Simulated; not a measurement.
## Electronic structure of SiO (slab) in real space

The calculation's input:

```
crystal:
  lattice:
    - [4.434821869, 0.0, 0.0]
    - [0.0, 2.6747403133, 0.0]
    - [0.0, 0.0, 21.7143829628]
  atoms:
    - { symbol: Si, position: [0.1679831653, 0.25, 0.3042771923] }
    - { symbol: Si, position: [0.6679831653, 0.75, 0.207235914] }
    - { symbol: O, position: [0.3920168347, 0.75, 0.2699174903] }
    - { symbol: O, position: [-0.1079831653, 0.25, 0.241595616] }
    - { symbol: Si, position: [1.4179831653, 1.5, 0.645396325] }
    - { symbol: Si, position: [0.9179831653, 1.0, 0.5483550466] }
    - { symbol: O, position: [1.1939494959, 1.0, 0.6110366229] }
    - { symbol: O, position: [1.6939494959, 1.5, 0.5827147486] }
basis:
  ecutwfc: 420
kpoints:
  mp_grid: { grid: [6, 10, 1] }
hamiltonian:
  xc: pbe
  pseudopotentials: { kind: paw, paw: { folder: soft_1 } }
  dispersion: d3bj
scf:
  occupations: { method: gaussian, width: 0.05 }
output:
  forces: true
  eigenvalues: true
  write_density: true
  write_potential: true
  elf: true
  volumetric_format: npy
efield:
  axis: 3
  dipole_correction: true
  ramp_width: 0.04
```

Launched as:

```sh
dft run input.yaml --threads 1 --pin off --max-ram 3072MiB --backend cpu --events-out ev --progress --plain --runs-dir out
```

A point of a scan over the structure, not its minimum; PAW files of the earlier set (soft_1).

Level of theory: DFT PBE+D3(BJ), scalar-relativistic, plane waves, PAW.

Core electrons are frozen (PAW), and the valence fields are smoothed inside the atomic spheres.

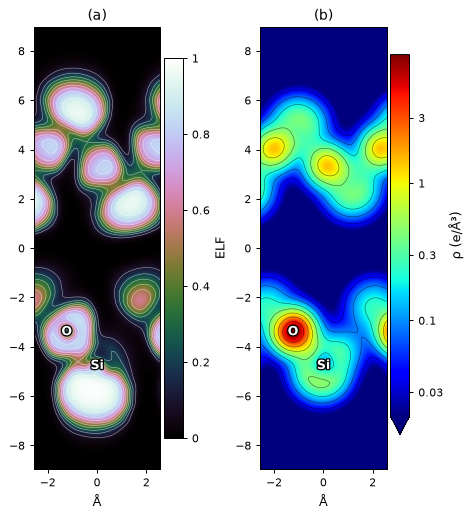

Figure 1. (a) electron localisation function; (b) valence pseudo-density on the (010) plane of the calculation cell, a cut from vacuum to vacuum.

Question: What do the fields say about this system?

Answer:
- The section cuts through Si and O sites.
- Atoms just off the plane (Si, 0.7 Å away and O, 0.7 Å away) can leave unmarked features too.
- Si–O (1.83 Å): ρ at the midpoint is about 0.8 e/Å³; the ELF peaks at about 0.85 between the atoms, as expected for a polar covalent bond.
- The density dies away to nearly zero in the vacuum.
- The ELF also peaks beside Si and O, away from the bonds: lone-pair regions.

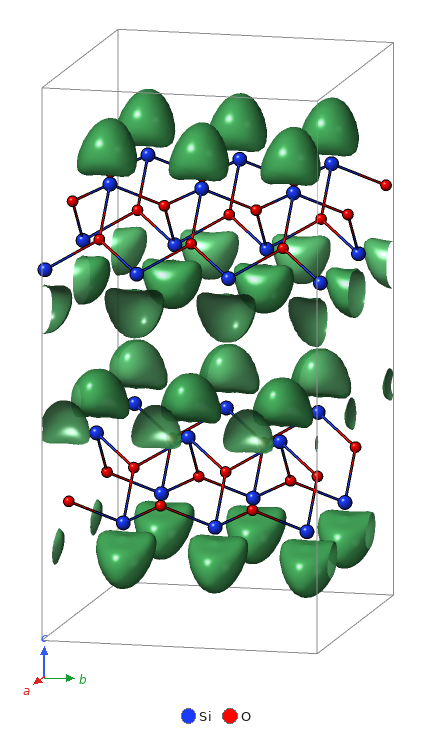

Figure 2. Isosurface of the electron localisation function at 0.9 (green), seen slightly off an axis. Core shells and regions of very low density are left out. Sticks mark near contacts.

Question: Where are the electrons localised?

Answer: The ELF exceeds this value in four lobes on Si, pointing away from the bonds (lone pairs), counted in one cell of 8 atoms. Counts are for one cell; the picture repeats the cell along the surface.

Question: Does the calculation give a band gap?

Answer: It is gapped, with a Kohn–Sham gap of 1.4 eV on the k-point mesh, an upper bound to the gap of this method.

Run time: the PBE+D3(BJ) single point behind this (8 atoms in its input) took 32 s (wall time) on one thread of Arm Neoverse V2, with a peak memory of 0.46 GiB. The host was shared with other jobs. The program was a development build.
